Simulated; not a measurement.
CH₂BSi: molecular dynamics (part 1 of 4)

- system: CH₂BSi, multiplicity 2
- method: UKS PBE0-D4/def2-SVP

It belongs to a series of runs on one base structure; here: dynamics from the start. Figures and captions count atoms from 1; the log counts them from 0 in places.

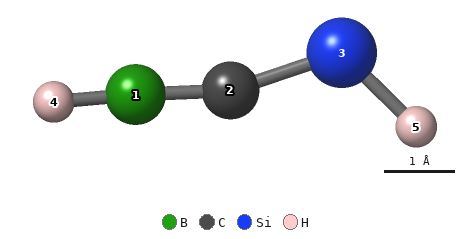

**Figure 1.** The starting structure (ball-and-stick view, seen on its broad side; atoms are numbered from 1 in the order of the input). Bond lengths as drawn: B–C 1.37 Å, B–H 1.19 Å, C–Si 1.70 Å and H–Si 1.52 Å.

Input
```yaml
crystal:
  periodic: [false, false, false]
  atoms:
    - { symbol: B, position_ang: [-0.939991, -1.09119, 0.123709] }
    - { symbol: C, position_ang: [-0.078717, -0.028915, -0.002837] }
    - { symbol: Si, position_ang: [0.578648, 1.515913, -0.256007] }
    - { symbol: H, position_ang: [-1.641602, -2.041357, 0.244834] }
    - { symbol: H, position_ang: [2.081672, 1.645539, -0.109699] }
magnetization:
  spin_polarized: true
  initial_magnetization: 1
basis:
  gaussian: { orbitals: def2-SVP }
hamiltonian:
  xc: pbe0
  dispersion: d4
md:
  timestep: 0.5
  n_steps: 400
  ensemble: nvt_langevin
  temperature: 500.0
  initial_velocities: maxwell_boltzmann
  seed: 984292
  friction: 0.005
  temperature_schedule:
    - { n_steps: 100, end_temperature: 500.0 }
    - { n_steps: 300, end_temperature: 1500.0 }
```

Launch command:
```bash
dft run input.yaml --threads 2 --pin off --max-ram 3072MiB --backend cpu --events-out ev --progress --plain --runs-dir out
```

What the program printed
```
Engine: dft, aarch64-unknown-linux-gnu
Functional definition: PBE0
  parameter a = 0.25
  parameter kappa = 0.804
  parameter beta = 0.06672455060314922
  exchange = (1 - a)*pbe_x(kappa = kappa, mu = beta*pi^2/3) + a*exact_x
  correlation = pbe_c(beta = beta)
609 factors; integrals over basis functions are off by at most 2.9e-4 eV
mean field evaluation 1: about -9600.8481 eV, gradient 3.9e1 eV
mean field evaluation 2: about -9560.3721 eV, gradient 7.5e1 eV
mean field evaluation 4: about -9608.6790 eV, gradient 1.2e1 eV
mean field evaluation 8: about -9609.7409 eV, gradient 2.4e-1 eV
mean field evaluation 16: about -9609.7420 eV, gradient 1.1e-3 eV
mean field -9609.74204912 eV, -353.1515065882 hartree, gradient 7.7e-5 eV, S^2 0.761325; 2 other end points of the search recorded, 0 dependent functions left out
the calculation of the forces begins
reference -9609.74207330 eV, -353.1515074767 hartree; 14, 13 occupied and 42, 43 virtual orbitals, 609 factors
md step     0: t =     0.00 fs  T =   400.0 K (target 500.0 K)  F+E_penalty+E_count = -9609.82233323 eV  E_kin = 0.258520 eV  (48 SCF iters)
these checks for a lower state are left out or cut short: starts, cluster_reference, orbital_swaps, neighbouring_geometries, increment
609 factors; integrals over basis functions are off by at most 2.9e-4 eV
mean field evaluation 32: about -9609.7413 eV, gradient 1.9e-5 eV
mean field -9609.74128224 eV, -353.1514784056 hartree, gradient 2.3e-5 eV, S^2 0.761285; 0 other end points of the search recorded, 0 dependent functions left out
the calculation of the forces begins
reference -9609.74130645 eV, -353.1514792953 hartree; 14, 13 occupied and 42, 43 virtual orbitals, 609 factors
md step     1: t =     0.50 fs  T =   414.1 K (target 500.0 K)  F+E_penalty+E_count = -9609.82155829 eV  E_kin = 0.267628 eV  (35 SCF iters, 3 dispersion substeps)
[... from here on the SCF iterations and repeated set-up lines of each step are left out, up to the last step ...]
md step     2: t =     1.00 fs  T =   432.1 K (target 500.0 K)  F+E_penalty+E_count = -9609.81912024 eV  E_kin = 0.279268 eV  (34 SCF iters, 3 dispersion substeps)
md step     3: t =     1.50 fs  T =   407.9 K (target 500.0 K)  F+E_penalty+E_count = -9609.81510645 eV  E_kin = 0.263651 eV  (34 SCF iters, 3 dispersion substeps)
md step     4: t =     2.00 fs  T =   394.8 K (target 500.0 K)  F+E_penalty+E_count = -9609.80979465 eV  E_kin = 0.255142 eV  (35 SCF iters, 3 dispersion substeps)
md step     5: t =     2.50 fs  T =   374.8 K (target 500.0 K)  F+E_penalty+E_count = -9609.80346186 eV  E_kin = 0.242213 eV  (35 SCF iters, 3 dispersion substeps)
md step     6: t =     3.00 fs  T =   368.6 K (target 500.0 K)  F+E_penalty+E_count = -9609.79607391 eV  E_kin = 0.238253 eV  (34 SCF iters, 3 dispersion substeps)
md step     7: t =     3.50 fs  T =   364.5 K (target 500.0 K)  F+E_penalty+E_count = -9609.78793448 eV  E_kin = 0.235574 eV  (35 SCF iters, 3 dispersion substeps)
md step     8: t =     4.00 fs  T =   359.8 K (target 500.0 K)  F+E_penalty+E_count = -9609.77990494 eV  E_kin = 0.232548 eV  (35 SCF iters, 3 dispersion substeps)
md step     9: t =     4.50 fs  T =   358.7 K (target 500.0 K)  F+E_penalty+E_count = -9609.77223927 eV  E_kin = 0.231830 eV  (35 SCF iters, 3 dispersion substeps)
md step    10: t =     5.00 fs  T =   317.5 K (target 500.0 K)  F+E_penalty+E_count = -9609.76491163 eV  E_kin = 0.205189 eV  (35 SCF iters, 3 dispersion substeps)
md step    11: t =     5.50 fs  T =   294.1 K (target 500.0 K)  F+E_penalty+E_count = -9609.75817879 eV  E_kin = 0.190050 eV  (36 SCF iters, 3 dispersion substeps)
md step    12: t =     6.00 fs  T =   295.5 K (target 500.0 K)  F+E_penalty+E_count = -9609.75242213 eV  E_kin = 0.190959 eV  (35 SCF iters, 3 dispersion substeps)
md step    13: t =     6.50 fs  T =   282.9 K (target 500.0 K)  F+E_penalty+E_count = -9609.74764854 eV  E_kin = 0.182863 eV  (35 SCF iters, 3 dispersion substeps)
md step    14: t =     7.00 fs  T =   310.1 K (target 500.0 K)  F+E_penalty+E_count = -9609.74315892 eV  E_kin = 0.200428 eV  (36 SCF iters, 3 dispersion substeps)
md step    15: t =     7.50 fs  T =   317.6 K (target 500.0 K)  F+E_penalty+E_count = -9609.73839865 eV  E_kin = 0.205284 eV  (35 SCF iters, 3 dispersion substeps)
md step    16: t =     8.00 fs  T =   320.7 K (target 500.0 K)  F+E_penalty+E_count = -9609.73286197 eV  E_kin = 0.207277 eV  (36 SCF iters, 3 dispersion substeps)
md step    17: t =     8.50 fs  T =   317.7 K (target 500.0 K)  F+E_penalty+E_count = -9609.72637644 eV  E_kin = 0.205351 eV  (35 SCF iters, 3 dispersion substeps)
md step    18: t =     9.00 fs  T =   335.6 K (target 500.0 K)  F+E_penalty+E_count = -9609.71906807 eV  E_kin = 0.216920 eV  (35 SCF iters, 3 dispersion substeps)
md step    19: t =     9.50 fs  T =   315.9 K (target 500.0 K)  F+E_penalty+E_count = -9609.71070151 eV  E_kin = 0.204175 eV  (35 SCF iters, 3 dispersion substeps)
md step    20: t =    10.00 fs  T =   302.9 K (target 500.0 K)  F+E_penalty+E_count = -9609.70154527 eV  E_kin = 0.195780 eV  (35 SCF iters, 3 dispersion substeps)
md step    21: t =    10.50 fs  T =   297.2 K (target 500.0 K)  F+E_penalty+E_count = -9609.69200440 eV  E_kin = 0.192082 eV  (36 SCF iters, 3 dispersion substeps)
md step    22: t =    11.00 fs  T =   277.7 K (target 500.0 K)  F+E_penalty+E_count = -9609.68214711 eV  E_kin = 0.179496 eV  (36 SCF iters, 3 dispersion substeps)
md step    23: t =    11.50 fs  T =   241.2 K (target 500.0 K)  F+E_penalty+E_count = -9609.67235645 eV  E_kin = 0.155857 eV  (35 SCF iters, 3 dispersion substeps)
md step    24: t =    12.00 fs  T =   203.1 K (target 500.0 K)  F+E_penalty+E_count = -9609.66420465 eV  E_kin = 0.131254 eV  (34 SCF iters, 3 dispersion substeps)
md step    25: t =    12.50 fs  T =   221.8 K (target 500.0 K)  F+E_penalty+E_count = -9609.65767023 eV  E_kin = 0.143333 eV  (34 SCF iters, 3 dispersion substeps)
md step    26: t =    13.00 fs  T =   217.8 K (target 500.0 K)  F+E_penalty+E_count = -9609.65211267 eV  E_kin = 0.140779 eV  (34 SCF iters, 3 dispersion substeps)
md step    27: t =    13.50 fs  T =   236.8 K (target 500.0 K)  F+E_penalty+E_count = -9609.64851707 eV  E_kin = 0.153046 eV  (55 SCF iters, 3 dispersion substeps)
md step    28: t =    14.00 fs  T =   221.3 K (target 500.0 K)  F+E_penalty+E_count = -9609.64732632 eV  E_kin = 0.143004 eV  (34 SCF iters, 3 dispersion substeps)
md step    29: t =    14.50 fs  T =   229.4 K (target 500.0 K)  F+E_penalty+E_count = -9609.64876791 eV  E_kin = 0.148268 eV  (34 SCF iters, 3 dispersion substeps)
md step    30: t =    15.00 fs  T =   223.2 K (target 500.0 K)  F+E_penalty+E_count = -9609.65234553 eV  E_kin = 0.144236 eV  (34 SCF iters, 3 dispersion substeps)
md step    31: t =    15.50 fs  T =   248.9 K (target 500.0 K)  F+E_penalty+E_count = -9609.65783164 eV  E_kin = 0.160853 eV  (34 SCF iters, 3 dispersion substeps)
md step    32: t =    16.00 fs  T =   243.4 K (target 500.0 K)  F+E_penalty+E_count = -9609.66404154 eV  E_kin = 0.157312 eV  (34 SCF iters, 3 dispersion substeps)
md step    33: t =    16.50 fs  T =   258.9 K (target 500.0 K)  F+E_penalty+E_count = -9609.67001474 eV  E_kin = 0.167316 eV  (35 SCF iters, 3 dispersion substeps)
md step    34: t =    17.00 fs  T =   260.3 K (target 500.0 K)  F+E_penalty+E_count = -9609.67544833 eV  E_kin = 0.168246 eV  (35 SCF iters, 3 dispersion substeps)
md step    35: t =    17.50 fs  T =   295.6 K (target 500.0 K)  F+E_penalty+E_count = -9609.67994862 eV  E_kin = 0.191044 eV  (34 SCF iters, 3 dispersion substeps)
md step    36: t =    18.00 fs  T =   277.2 K (target 500.0 K)  F+E_penalty+E_count = -9609.68243368 eV  E_kin = 0.179154 eV  (34 SCF iters, 3 dispersion substeps)
md step    37: t =    18.50 fs  T =   280.9 K (target 500.0 K)  F+E_penalty+E_count = -9609.68284247 eV  E_kin = 0.181569 eV  (34 SCF iters, 3 dispersion substeps)
md step    38: t =    19.00 fs  T =   274.3 K (target 500.0 K)  F+E_penalty+E_count = -9609.68170247 eV  E_kin = 0.177250 eV  (34 SCF iters, 3 dispersion substeps)
md step    39: t =    19.50 fs  T =   295.5 K (target 500.0 K)  F+E_penalty+E_count = -9609.67859953 eV  E_kin = 0.190994 eV  (34 SCF iters, 3 dispersion substeps)
md step    40: t =    20.00 fs  T =   258.6 K (target 500.0 K)  F+E_penalty+E_count = -9609.67380767 eV  E_kin = 0.167111 eV  (34 SCF iters, 3 dispersion substeps)
md step    41: t =    20.50 fs  T =   259.9 K (target 500.0 K)  F+E_penalty+E_count = -9609.66850384 eV  E_kin = 0.167960 eV  (34 SCF iters, 3 dispersion substeps)
md step    42: t =    21.00 fs  T =   270.7 K (target 500.0 K)  F+E_penalty+E_count = -9609.66330114 eV  E_kin = 0.174951 eV  (33 SCF iters, 3 dispersion substeps)
md step    43: t =    21.50 fs  T =   238.8 K (target 500.0 K)  F+E_penalty+E_count = -9609.65840024 eV  E_kin = 0.154347 eV  (34 SCF iters, 3 dispersion substeps)
md step    44: t =    22.00 fs  T =   228.3 K (target 500.0 K)  F+E_penalty+E_count = -9609.65498645 eV  E_kin = 0.147545 eV  (34 SCF iters, 3 dispersion substeps)
md step    45: t =    22.50 fs  T =   225.7 K (target 500.0 K)  F+E_penalty+E_count = -9609.65368890 eV  E_kin = 0.145841 eV  (33 SCF iters, 3 dispersion substeps)
md step    46: t =    23.00 fs  T =   235.6 K (target 500.0 K)  F+E_penalty+E_count = -9609.65392357 eV  E_kin = 0.152271 eV  (34 SCF iters, 3 dispersion substeps)
md step    47: t =    23.50 fs  T =   218.1 K (target 500.0 K)  F+E_penalty+E_count = -9609.65567550 eV  E_kin = 0.140935 eV  (34 SCF iters, 3 dispersion substeps)
md step    48: t =    24.00 fs  T =   239.6 K (target 500.0 K)  F+E_penalty+E_count = -9609.65965927 eV  E_kin = 0.154834 eV  (36 SCF iters, 3 dispersion substeps)
md step    49: t =    24.50 fs  T =   250.3 K (target 500.0 K)  F+E_penalty+E_count = -9609.66607468 eV  E_kin = 0.161781 eV  (35 SCF iters, 3 dispersion substeps)
md step    50: t =    25.00 fs  T =   263.9 K (target 500.0 K)  F+E_penalty+E_count = -9609.67403126 eV  E_kin = 0.170541 eV  (35 SCF iters, 3 dispersion substeps)
md step    51: t =    25.50 fs  T =   268.4 K (target 500.0 K)  F+E_penalty+E_count = -9609.68254095 eV  E_kin = 0.173459 eV  (34 SCF iters, 3 dispersion substeps)
md step    52: t =    26.00 fs  T =   295.1 K (target 500.0 K)  F+E_penalty+E_count = -9609.69119210 eV  E_kin = 0.190743 eV  (35 SCF iters, 3 dispersion substeps)
md step    53: t =    26.50 fs  T =   301.7 K (target 500.0 K)  F+E_penalty+E_count = -9609.69981267 eV  E_kin = 0.194977 eV  (36 SCF iters, 3 dispersion substeps)
md step    54: t =    27.00 fs  T =   309.9 K (target 500.0 K)  F+E_penalty+E_count = -9609.70772037 eV  E_kin = 0.200296 eV  (36 SCF iters, 3 dispersion substeps)
md step    55: t =    27.50 fs  T =   325.8 K (target 500.0 K)  F+E_penalty+E_count = -9609.71473752 eV  E_kin = 0.210541 eV  (36 SCF iters, 3 dispersion substeps)
md step    56: t =    28.00 fs  T =   337.9 K (target 500.0 K)  F+E_penalty+E_count = -9609.72033526 eV  E_kin = 0.218368 eV  (36 SCF iters, 3 dispersion substeps)
md step    57: t =    28.50 fs  T =   333.4 K (target 500.0 K)  F+E_penalty+E_count = -9609.72361992 eV  E_kin = 0.215480 eV  (37 SCF iters, 3 dispersion substeps)
md step    58: t =    29.00 fs  T =   350.0 K (target 500.0 K)  F+E_penalty+E_count = -9609.72394795 eV  E_kin = 0.226227 eV  (36 SCF iters, 3 dispersion substeps)
md step    59: t =    29.50 fs  T =   338.0 K (target 500.0 K)  F+E_penalty+E_count = -9609.72133191 eV  E_kin = 0.218459 eV  (66 SCF iters, 3 dispersion substeps)
md step    60: t =    30.00 fs  T =   329.4 K (target 500.0 K)  F+E_penalty+E_count = -9609.71647038 eV  E_kin = 0.212864 eV  (36 SCF iters, 3 dispersion substeps)
md step    61: t =    30.50 fs  T =   323.0 K (target 500.0 K)  F+E_penalty+E_count = -9609.70963856 eV  E_kin = 0.208723 eV  (36 SCF iters, 3 dispersion substeps)
md step    62: t =    31.00 fs  T =   320.1 K (target 500.0 K)  F+E_penalty+E_count = -9609.70253763 eV  E_kin = 0.206869 eV  (35 SCF iters, 3 dispersion substeps)
md step    63: t =    31.50 fs  T =   306.6 K (target 500.0 K)  F+E_penalty+E_count = -9609.69577945 eV  E_kin = 0.198177 eV  (35 SCF iters, 3 dispersion substeps)
md step    64: t =    32.00 fs  T =   300.4 K (target 500.0 K)  F+E_penalty+E_count = -9609.69008890 eV  E_kin = 0.194147 eV  (35 SCF iters, 3 dispersion substeps)
md step    65: t =    32.50 fs  T =   297.1 K (target 500.0 K)  F+E_penalty+E_count = -9609.68685009 eV  E_kin = 0.192005 eV  (35 SCF iters, 3 dispersion substeps)
md step    66: t =    33.00 fs  T =   328.2 K (target 500.0 K)  F+E_penalty+E_count = -9609.68577007 eV  E_kin = 0.212146 eV  (35 SCF iters, 3 dispersion substeps)
md step    67: t =    33.50 fs  T =   346.5 K (target 500.0 K)  F+E_penalty+E_count = -9609.68701735 eV  E_kin = 0.223930 eV  (35 SCF iters, 3 dispersion substeps)
md step    68: t =    34.00 fs  T =   339.4 K (target 500.0 K)  F+E_penalty+E_count = -9609.69060914 eV  E_kin = 0.219366 eV  (35 SCF iters, 3 dispersion substeps)
md step    69: t =    34.50 fs  T =   352.7 K (target 500.0 K)  F+E_penalty+E_count = -9609.69636500 eV  E_kin = 0.227979 eV  (34 SCF iters, 3 dispersion substeps)
md step    70: t =    35.00 fs  T =   351.6 K (target 500.0 K)  F+E_penalty+E_count = -9609.70336880 eV  E_kin = 0.227231 eV  (35 SCF iters, 3 dispersion substeps)
md step    71: t =    35.50 fs  T =   379.2 K (target 500.0 K)  F+E_penalty+E_count = -9609.71057190 eV  E_kin = 0.245078 eV  (36 SCF iters, 3 dispersion substeps)
md step    72: t =    36.00 fs  T =   389.6 K (target 500.0 K)  F+E_penalty+E_count = -9609.71722668 eV  E_kin = 0.251823 eV  (36 SCF iters, 3 dispersion substeps)
md step    73: t =    36.50 fs  T =   401.5 K (target 500.0 K)  F+E_penalty+E_count = -9609.72274488 eV  E_kin = 0.259491 eV  (36 SCF iters, 3 dispersion substeps)
md step    74: t =    37.00 fs  T =   410.5 K (target 500.0 K)  F+E_penalty+E_count = -9609.72601127 eV  E_kin = 0.265283 eV  (35 SCF iters, 3 dispersion substeps)
md step    75: t =    37.50 fs  T =   430.0 K (target 500.0 K)  F+E_penalty+E_count = -9609.72631553 eV  E_kin = 0.277916 eV  (36 SCF iters, 3 dispersion substeps)
md step    76: t =    38.00 fs  T =   439.4 K (target 500.0 K)  F+E_penalty+E_count = -9609.72293408 eV  E_kin = 0.284003 eV  (36 SCF iters, 3 dispersion substeps)
md step    77: t =    38.50 fs  T =   435.3 K (target 500.0 K)  F+E_penalty+E_count = -9609.71564794 eV  E_kin = 0.281344 eV  (36 SCF iters, 3 dispersion substeps)
md step    78: t =    39.00 fs  T =   415.2 K (target 500.0 K)  F+E_penalty+E_count = -9609.70530358 eV  E_kin = 0.268324 eV  (36 SCF iters, 3 dispersion substeps)
md step    79: t =    39.50 fs  T =   382.1 K (target 500.0 K)  F+E_penalty+E_count = -9609.69267906 eV  E_kin = 0.246957 eV  (36 SCF iters, 3 dispersion substeps)
md step    80: t =    40.00 fs  T =   371.5 K (target 500.0 K)  F+E_penalty+E_count = -9609.67895309 eV  E_kin = 0.240096 eV  (36 SCF iters, 3 dispersion substeps)
md step    81: t =    40.50 fs  T =   348.0 K (target 500.0 K)  F+E_penalty+E_count = -9609.66563918 eV  E_kin = 0.224912 eV  (35 SCF iters, 3 dispersion substeps)
md step    82: t =    41.00 fs  T =   302.5 K (target 500.0 K)  F+E_penalty+E_count = -9609.65410521 eV  E_kin = 0.195528 eV  (35 SCF iters, 3 dispersion substeps)
md step    83: t =    41.50 fs  T =   271.6 K (target 500.0 K)  F+E_penalty+E_count = -9609.64442243 eV  E_kin = 0.175539 eV  (35 SCF iters, 3 dispersion substeps)
md step    84: t =    42.00 fs  T =   263.1 K (target 500.0 K)  F+E_penalty+E_count = -9609.63659465 eV  E_kin = 0.170016 eV  (35 SCF iters, 3 dispersion substeps)
md step    85: t =    42.50 fs  T =   245.6 K (target 500.0 K)  F+E_penalty+E_count = -9609.63220644 eV  E_kin = 0.158724 eV  (35 SCF iters, 3 dispersion substeps)
md step    86: t =    43.00 fs  T =   228.0 K (target 500.0 K)  F+E_penalty+E_count = -9609.63206760 eV  E_kin = 0.147361 eV  (35 SCF iters, 3 dispersion substeps)
md step    87: t =    43.50 fs  T =   228.6 K (target 500.0 K)  F+E_penalty+E_count = -9609.63553777 eV  E_kin = 0.147731 eV  (34 SCF iters, 3 dispersion substeps)
md step    88: t =    44.00 fs  T =   223.8 K (target 500.0 K)  F+E_penalty+E_count = -9609.64161485 eV  E_kin = 0.144649 eV  (34 SCF iters, 3 dispersion substeps)
md step    89: t =    44.50 fs  T =   243.0 K (target 500.0 K)  F+E_penalty+E_count = -9609.64944097 eV  E_kin = 0.157082 eV  (34 SCF iters, 3 dispersion substeps)
md step    90: t =    45.00 fs  T =   263.0 K (target 500.0 K)  F+E_penalty+E_count = -9609.65829174 eV  E_kin = 0.169975 eV  (34 SCF iters, 3 dispersion substeps)
md step    91: t =    45.50 fs  T =   286.9 K (target 500.0 K)  F+E_penalty+E_count = -9609.66656549 eV  E_kin = 0.185450 eV  (35 SCF iters, 3 dispersion substeps)
md step    92: t =    46.00 fs  T =   296.2 K (target 500.0 K)  F+E_penalty+E_count = -9609.67269004 eV  E_kin = 0.191466 eV  (34 SCF iters, 3 dispersion substeps)
md step    93: t =    46.50 fs  T =   319.6 K (target 500.0 K)  F+E_penalty+E_count = -9609.67584044 eV  E_kin = 0.206580 eV  (34 SCF iters, 3 dispersion substeps)
md step    94: t =    47.00 fs  T =   339.1 K (target 500.0 K)  F+E_penalty+E_count = -9609.67482641 eV  E_kin = 0.219166 eV  (35 SCF iters, 3 dispersion substeps)
md step    95: t =    47.50 fs  T =   323.2 K (target 500.0 K)  F+E_penalty+E_count = -9609.66942993 eV  E_kin = 0.208914 eV  (34 SCF iters, 3 dispersion substeps)
md step    96: t =    48.00 fs  T =   309.7 K (target 500.0 K)  F+E_penalty+E_count = -9609.65987740 eV  E_kin = 0.200150 eV  (35 SCF iters, 3 dispersion substeps)
md step    97: t =    48.50 fs  T =   259.5 K (target 500.0 K)  F+E_penalty+E_count = -9609.64669580 eV  E_kin = 0.167707 eV  (50 SCF iters, 3 dispersion substeps)
md step    98: t =    49.00 fs  T =   246.9 K (target 500.0 K)  F+E_penalty+E_count = -9609.63106545 eV  E_kin = 0.159563 eV  (34 SCF iters, 3 dispersion substeps)
md step    99: t =    49.50 fs  T =   239.1 K (target 500.0 K)  F+E_penalty+E_count = -9609.61400293 eV  E_kin = 0.154543 eV  (34 SCF iters, 3 dispersion substeps)
md step   100: t =    50.00 fs  T =   213.6 K (target 500.0 K)  F+E_penalty+E_count = -9609.59759025 eV  E_kin = 0.138041 eV  (35 SCF iters, 3 dispersion substeps)
md step   101: t =    50.50 fs  T =   192.8 K (target 501.7 K)  F+E_penalty+E_count = -9609.58331990 eV  E_kin = 0.124616 eV  (34 SCF iters, 3 dispersion substeps)
md step   102: t =    51.00 fs  T =   162.3 K (target 505.0 K)  F+E_penalty+E_count = -9609.57334018 eV  E_kin = 0.104870 eV  (34 SCF iters, 3 dispersion substeps)
md step   103: t =    51.50 fs  T =   175.2 K (target 508.3 K)  F+E_penalty+E_count = -9609.56934700 eV  E_kin = 0.113256 eV  (34 SCF iters, 3 dispersion substeps)
md step   104: t =    52.00 fs  T =   185.4 K (target 511.7 K)  F+E_penalty+E_count = -9609.57022096 eV  E_kin = 0.119846 eV  (32 SCF iters, 3 dispersion substeps)
md step   105: t =    52.50 fs  T =   196.3 K (target 515.0 K)  F+E_penalty+E_count = -9609.57604481 eV  E_kin = 0.126846 eV  (32 SCF iters, 3 dispersion substeps)
md step   106: t =    53.00 fs  T =   220.4 K (target 518.3 K)  F+E_penalty+E_count = -9609.58746191 eV  E_kin = 0.142415 eV  (34 SCF iters, 3 dispersion substeps)
md step   107: t =    53.50 fs  T =   235.2 K (target 521.7 K)  F+E_penalty+E_count = -9609.60282127 eV  E_kin = 0.152014 eV  (34 SCF iters, 3 dispersion substeps)
md step   108: t =    54.00 fs  T =   284.2 K (target 525.0 K)  F+E_penalty+E_count = -9609.62092910 eV  E_kin = 0.183684 eV  (33 SCF iters, 3 dispersion substeps)
md step   109: t =    54.50 fs  T =   326.5 K (target 528.3 K)  F+E_penalty+E_count = -9609.63993549 eV  E_kin = 0.211028 eV  (35 SCF iters, 3 dispersion substeps)
md step   110: t =    55.00 fs  T =   358.8 K (target 531.7 K)  F+E_penalty+E_count = -9609.65706665 eV  E_kin = 0.231919 eV  (35 SCF iters, 3 dispersion substeps)
md step   111: t =    55.50 fs  T =   383.7 K (target 535.0 K)  F+E_penalty+E_count = -9609.67032169 eV  E_kin = 0.247956 eV  (35 SCF iters, 3 dispersion substeps)
md step   112: t =    56.00 fs  T =   360.7 K (target 538.3 K)  F+E_penalty+E_count = -9609.67832565 eV  E_kin = 0.233136 eV  (35 SCF iters, 3 dispersion substeps)
md step   113: t =    56.50 fs  T =   374.9 K (target 541.7 K)  F+E_penalty+E_count = -9609.68112882 eV  E_kin = 0.242325 eV  (35 SCF iters, 3 dispersion substeps)
md step   114: t =    57.00 fs  T =   372.8 K (target 545.0 K)  F+E_penalty+E_count = -9609.67991590 eV  E_kin = 0.240962 eV  (35 SCF iters, 3 dispersion substeps)
md step   115: t =    57.50 fs  T =   359.8 K (target 548.3 K)  F+E_penalty+E_count = -9609.67527661 eV  E_kin = 0.232534 eV  (35 SCF iters, 3 dispersion substeps)
md step   116: t =    58.00 fs  T =   344.0 K (target 551.7 K)  F+E_penalty+E_count = -9609.66767905 eV  E_kin = 0.222344 eV  (35 SCF iters, 3 dispersion substeps)
```

Run time: the PBE0-D4/def2-SVP dynamics run behind this (5 atoms in its input) took 12 min on 2 threads of Arm Neoverse N1, with a peak memory of 0.12 GiB. The host was shared, so the time is rough. The program was a development build.
